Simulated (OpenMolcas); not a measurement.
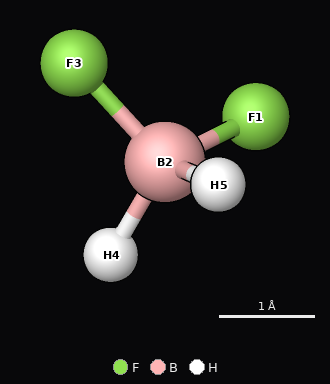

The input geometry (ball-and-stick view, seen at a tilt; atoms are numbered from 1 in the order of the input). Bond lengths as drawn: B–F 1.42 to 1.43 Å and B–H 1.22 to 1.23 Å.

## Single-point calculation of BH2F2 (charge −1) (part 1 of 3)

- system: BH2F2, charge −1
- method: CCSD/cc-pV(D+d)Z, RHF (OpenMolcas 26.06)

The geometry comes from this level: GFN2-xTB.

**Output**
```
--- Start Module: gateway ---

                                              &GATEWAY

                       available to each process: 800 MB of memory, 1 thread

 Basis Set     1 Label: F.CC-PVDPDZ....
 Basis set is read from library:.
 basistype.tbl is not found

 Basis Set     2 Label: B.CC-PVDPDZ....
 Basis set is read from library:.
 basistype.tbl is not found

 Basis Set     3 Label: H.CC-PVDPDZ....
 Basis set is read from library:.
 basistype.tbl is not found

++    Symmetry information:
      ---------------------

                    Character Table for C1

                             E
                    a        1  x, y, xy, Rz, z, xz, Ry, yz, Rx, I
--

++    Basis set information:
      ----------------------

      Basis set label: F.CC-PVDPDZ.........

      Electronic valence basis set:
      ------------------
      Associated Effective Charge   9.000000 au
      Associated Actual Charge      9.000000 au
      Nuclear Model: Point charge

      Shell  nPrim  nBasis  Cartesian Spherical Contaminant
         s       9       3        X
         p       4       2        X
         d       1       1                 X

      Basis set label: B.CC-PVDPDZ.........

      Electronic valence basis set:
      ------------------
      Associated Effective Charge   5.000000 au
      Associated Actual Charge      5.000000 au
      Nuclear Model: Point charge

      Shell  nPrim  nBasis  Cartesian Spherical Contaminant
         s       9       3        X
         p       4       2        X
         d       1       1                 X

      Basis set label: H.CC-PVDPDZ.........

      Electronic valence basis set:
      ------------------
      Associated Effective Charge   1.000000 au
      Associated Actual Charge      1.000000 au
      Nuclear Model: Point charge

      Shell  nPrim  nBasis  Cartesian Spherical Contaminant
         s       4       2        X
         p       1       1        X
--

++    Molecular structure info:
      -------------------------

                    ************************************************
                    **** Cartesian Coordinates / bohr, angstrom ****
                    ************************************************

     Center  Label                x              y              z                     x              y              z
        1      F1              -2.224151       1.180134       0.724105             -1.176970       0.624500       0.383180
        2      F3               0.770215      -1.790194       1.751153              0.407580      -0.947330       0.926670
        3      B2               0.063363       0.026966      -0.105995              0.033530       0.014270      -0.056090
        4      H4              -0.324938      -1.058417      -2.114509             -0.171950      -0.560090      -1.118950
        5      H5               1.715512       1.641511      -0.254754              0.907810       0.868650      -0.134810

                    ***************************************
                    *    InterNuclear Distances / bohr    *
                    ***************************************

               1 F1            2 F3            3 B2            4 H4            5 H5
    1 F1       0.000000
    2 F3       4.340956        0.000000
    3 B2       2.692876        2.692714        0.000000
    4 H4       4.083607        4.083895        2.315807        0.000000
    5 H5       4.085582        4.085810        2.314839        3.861572        0.000000

                    *******************************************
                    *    InterNuclear Distances / angstrom    *
                    *******************************************

               1 F1            2 F3            3 B2            4 H4            5 H5
    1 F1       0.000000
    2 F3       2.297135        0.000000
    3 B2       1.425008        1.424923        0.000000
    4 H4       2.160952        2.161104        1.225472        0.000000
    5 H5       2.161997        2.162118        1.224960        2.043456        0.000000

                    **************************************
                    *    Valence Bond Angles / degree    *
                    **************************************
                          Atom centers                 Phi
                      1 F1       3 B2       2 F3       107.42
                      1 F1       3 B2       4 H4       109.00
                      1 F1       3 B2       5 H5       109.11
                      2 F3       3 B2       4 H4       109.02
                      2 F3       3 B2       5 H5       109.13
                      4 H4       3 B2       5 H5       113.01
--

            Nuclear Potential Energy             65.47334707 au

--- Stop Module: gateway /rc=_RC_ALL_IS_WELL_ ---

--- Start Module: seward ---

                                              &SEWARD

                       available to each process: 800 MB of memory, 1 thread

               SEWARD will generate:
                  Multipole Moment integrals up to order  2
                  Kinetic Energy integrals
                  Nuclear Attraction integrals (point charge)
                  One-Electron Hamiltonian integrals
                  Velocity integrals
                  Orbital angular momentum around ( -0.5002  -0.2098   0.8520 )
                  Velocity quadrupole around ( -0.5002  -0.2098   0.8520 )
                  Two-Electron Repulsion integrals

                   Integrals are discarded if absolute value <: 1.00E-14
                   Integral cutoff threshold is set to       <: 1.00E-16

            Nuclear Potential Energy             65.47334707 au

      Basis set specifications :
      Symmetry species         a
      Basis functions           52

--- Stop Module: seward /rc=_RC_ALL_IS_WELL_ ---

--- Start Module: scf ---

                                                &SCF

                       available to each process: 800 MB of memory, 1 thread

++    Input section:
      --------------

      Header of the integral files:

      Cartesian coordinates in angstrom:
      -----------------------------------------------------
      No.  Label        X            Y            Z
      -----------------------------------------------------
       1   F1        -1.17697000   0.62450000   0.38318000
       2   F3         0.40758000  -0.94733000   0.92667000
       3   B2         0.03353000   0.01427000  -0.05609000
       4   H4        -0.17195000  -0.56009000  -1.11895000
       5   H5         0.90781000   0.86865000  -0.13481000
      -----------------------------------------------------
      Nuclear repulsion energy =   65.47334707
--

++    Orbital specifications:
      -----------------------

      Symmetry species               1
                                     a
      Frozen orbitals                0
      Aufbau                        13
      Start temperature = 1.000
      End temperature   = 0.060
      Temperature Factor= 0.730
      Deleted orbitals               0
      Total number of orbitals      52
      Number of basis functions     52
--

      Molecular charge                          -1.000

++    Optimization specifications:
      ----------------------------

      SCF Algorithm: Conventional
      Minimized density differences are used
      Number of density matrices in core                 5
      Maximum number of NDDO SCF iterations            400
      Maximum number of HF SCF iterations              400
      Threshold for SCF energy change             1.00E-09
      Threshold for density matrix                1.00E-04
      Threshold for Fock matrix                   1.50E-04
      Threshold for linear dependence             1.00E-09
      Threshold at which DIIS is turned on        1.50E-01
      Maximum depth in the DIIS procedure                5
      Maximum depth in the BFGS Hessian update          30
      Threshold at which QNR/C2DIIS is turned on  7.50E-02
      Threshold for Norm(delta) (QNR/C2DIIS)      1.00E-03
      All orbitals punched on: SCFORB
--

      Detected guessorb starting orbitals

++ Convergence information
                                   SCF        iterations: Energy and convergence statistics

Iter     Tot. SCF        One-elec.       Two-elec.     Energy      Max Dij or  Max Fij      DNorm      TNorm      AccCon     Time
         Energy          Energy          Energy        Change      Delta Norm                                                in Sec.
   1  -218.062320552  -439.402058132   155.866390506   0.00E+00    2.17E-01*   5.34E-01*    1.56E+01   9.01E+01   None         0.
   2  -214.904253170  -433.410721507   153.033121263   3.16E+00*   2.17E-01*   1.46E-14     3.36E+01   8.88E+01   EDIIS        0.
   3  -218.195335885  -441.347498110   157.678815151  -3.29E+00*   7.23E-02*   1.97E-01*    3.42E+00   8.98E+01   EDIIS        0.
   4  -220.231283032  -441.303142155   155.598512049  -2.04E+00*   5.16E-02*   6.31E-02*    2.57E+00   8.95E+01   EDIIS        0.
   5  -222.068874822  -445.861225777   158.319003880  -1.84E+00*   3.50E-02*   4.09E-02*    2.40E+00   9.02E+01   EDIIS        0.
   6  -223.284750977  -447.214033749   158.455935697  -1.22E+00*   2.08E-02*   1.55E-02*    1.11E+00   9.03E+01   EDIIS        0.
   7  -224.133584389  -449.897392900   160.290461436  -8.49E-01*   3.74E-02*   2.58E-02*    1.25E+00   9.08E+01   EDIIS        0.
   8  -224.568233116  -450.165160210   160.123580019  -4.35E-01*   1.68E-02*   1.31E-02*    3.77E-01   9.08E+01   EDIIS        0.
   9  -224.770121683  -450.973749318   160.730280560  -2.02E-01*   1.43E-02*   9.09E-03*    2.25E-01   9.09E+01   EDIIS        0.
  10  -224.825435984  -450.702275449   160.403492391  -5.53E-02*   5.28E-03*   6.99E-03*    8.50E-02   9.09E+01   EDIIS        0.
  11  -224.836047605  -450.879973042   160.570578362  -1.06E-02*   3.09E-03*   2.86E-03*    3.46E-02   9.09E+01   EDIIS        0.
  12  -224.837205983  -450.766651029   160.456097972  -1.16E-03*   1.72E-03*   1.91E-03*    8.66E-03   9.09E+01   EDIIS        0.

       Fermi aufbau procedure completed!
      nOcc=   13

  13  -224.837280374  -450.831181851   160.520554403  -7.44E-05*   3.08E-04*   5.95E-04*    1.67E-03   9.09E+01   c2DIIS       0.
  14  -224.837286162  -450.806486415   160.495853178  -5.79E-06*   1.01E-04    4.35E-05     2.52E-04   9.09E+01   QNRc2DIIS    0.
  15  -224.837286193  -450.806454726   160.495821459  -3.03E-08*   6.18E-05    1.69E-05     4.53E-05   9.09E+01   QNRc2DIIS    0.
  16  -224.837286198  -450.806309407   160.495676135  -5.22E-09*   6.20E-06    2.67E-06     6.22E-05   9.09E+01   QNRc2DIIS    0.
  17  -224.837286198  -450.806418808   160.495785535  -4.21E-11    2.36E-06    2.11E-06     1.39E-04   9.09E+01   QNRc2DIIS    0.

       Convergence after  17 Iterations
--

 *****************************************************************************************************************************
 *                                             SCF/KS-DFT Program, Final results                                             *
 *                                                       Final Results                                                       *
 *****************************************************************************************************************************

::    Total SCF energy                               -224.8372861981
      One-electron energy                            -450.8064188077
      Two-electron energy                             160.4957855352
      Nuclear repulsion energy                         65.4733470744
      Kinetic energy (interpolated)                   224.9393539714
      Virial theorem                                    0.9995462431
      Total spin, S(S+1)                                0.0000000000
      Total spin, S                                     0.0000000000
      Max non-diagonal density matrix element           0.0000014449
      Max non-diagonal Fock matrix element              0.0000007370

      All orbitals with orbital energies smaller than  E(LUMO)+0.5 are printed

++    Molecular orbitals:
      -------------------

      Title: SCF orbitals

      Molecular orbitals for symmetry species 1: a

      Basis set list:
        1 F1     1s                 12 F1     3d0                23 F3     2pz                34 B2     2py                45 H4     2px
        2 F1     1s                 13 F1     3d1+               24 F3     3d2-               35 B2     2py                46 H4     2py
        3 F1     1s                 14 F1     3d2+               25 F3     3d1-               36 B2     2pz                47 H4     2pz
        4 F1     2px                15 F3     1s                 26 F3     3d0                37 B2     2pz                48 H5     1s
        5 F1     2px                16 F3     1s                 27 F3     3d1+               38 B2     3d2-               49 H5     1s
        6 F1     2py                17 F3     1s                 28 F3     3d2+               39 B2     3d1-               50 H5     2px
        7 F1     2py                18 F3     2px                29 B2     1s                 40 B2     3d0                51 H5     2py
        8 F1     2pz                19 F3     2px                30 B2     1s                 41 B2     3d1+               52 H5     2pz
        9 F1     2pz                20 F3     2py                31 B2     1s                 42 B2     3d2+
       10 F1     3d2-               21 F3     2py                32 B2     2px                43 H4     1s
       11 F1     3d1-               22 F3     2pz                33 B2     2px                44 H4     1s

  Index Energy  Occupation Coefficients ...

    1  -25.9987    2.0000         15 F3     1s     ( 0.996),

    2  -25.9986    2.0000          1 F1     1s     ( 0.996),

    3   -7.3958    2.0000         29 B2     1s     ( 1.001),

    4   -1.3146    2.0000          2 F1     1s     ( 0.647),    16 F3     1s     ( 0.649),

    5   -1.2832    2.0000          2 F1     1s     ( 0.671),    16 F3     1s     (-0.670),

    6   -0.5203    2.0000          4 F1     2px    (-0.426),    20 F3     2py    (-0.345),    22 F3     2pz    ( 0.330),    30 B2     1s     (-0.593),
                                  31 B2     1s     ( 0.367),

    7   -0.4212    2.0000          4 F1     2px    (-0.485),     8 F1     2pz    ( 0.363),    20 F3     2py    ( 0.333),    22 F3     2pz    (-0.518),
                                  32 B2     2px    ( 0.272),    34 B2     2py    (-0.270),

    8   -0.4171    2.0000          6 F1     2py    (-0.372),     8 F1     2pz    ( 0.432),    18 F3     2px    (-0.488),

    9   -0.4160    2.0000          4 F1     2px    (-0.308),     6 F1     2py    (-0.401),     8 F1     2pz    (-0.287),    18 F3     2px    (-0.300),
                                  20 F3     2py    (-0.409),    22 F3     2pz    (-0.284),

   10   -0.3574    2.0000          4 F1     2px    (-0.354),     6 F1     2py    (-0.469),     8 F1     2pz    (-0.324),    18 F3     2px    ( 0.354),
                                  20 F3     2py    ( 0.469),    22 F3     2pz    ( 0.324),

   11   -0.3312    2.0000          6 F1     2py    ( 0.471),     8 F1     2pz    (-0.445),    18 F3     2px    (-0.579),    20 F3     2py    ( 0.319),

   12   -0.2764    2.0000          4 F1     2px    (-0.258),     8 F1     2pz    ( 0.349),    22 F3     2pz    ( 0.379),    30 B2     1s     ( 0.227),
                                  36 B2     2pz    (-0.323),    43 H4     1s     ( 0.398),    48 H5     1s     ( 0.400),

   13   -0.1769    2.0000         34 B2     2py    ( 0.334),    43 H4     1s     (-0.524),    48 H5     1s     ( 0.522),
```

Cost: the OpenMolcas run behind this (5 atoms in its input) took 6.9 s (wall time) on one thread of Arm Neoverse V1. Launch command: `pymolcas job.inp > job.log`. The host was shared with other jobs.
